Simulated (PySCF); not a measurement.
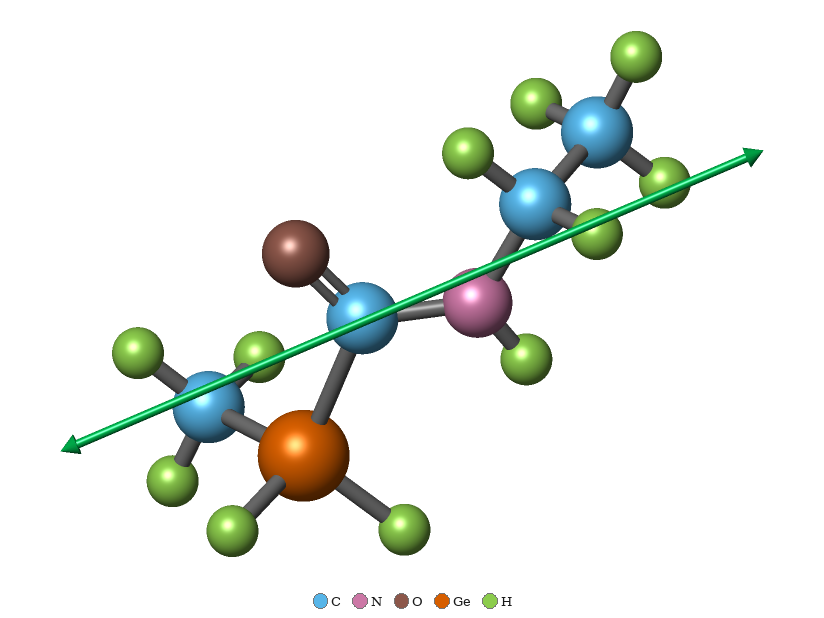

The double arrow shows the direction of the transition dipole to excited singlet state 3 (its length means nothing). Computed geometry: GFN2-xTB optimisation. No frequency run is at hand to confirm it as a minimum. Method: TDDFT ωB97X-D/def2-SVPD, vertical, gas phase, core orbitals frozen in the response (PySCF 2.14.0).

Give its energy, strength and character.

Answer. 7.02 eV (177 nm), oscillator strength 0.20, mainly HOMO−1 → LUMO (weight 0.55); transition dipole 2.76 D.

The geometry is semi-empirical. Around Ge such bond lengths and angles can be off by a tenth of an ångström or more and by several degrees, and values that hang on the shape move with them.

Timing: the TDDFT wB97X-D/def2-SVPD run behind this (18 atoms in its input) took 63 s of wall time on one thread of Intel Xeon 6975P-C, with a peak memory of 1.2 GiB. The host was shared, so the time is rough.
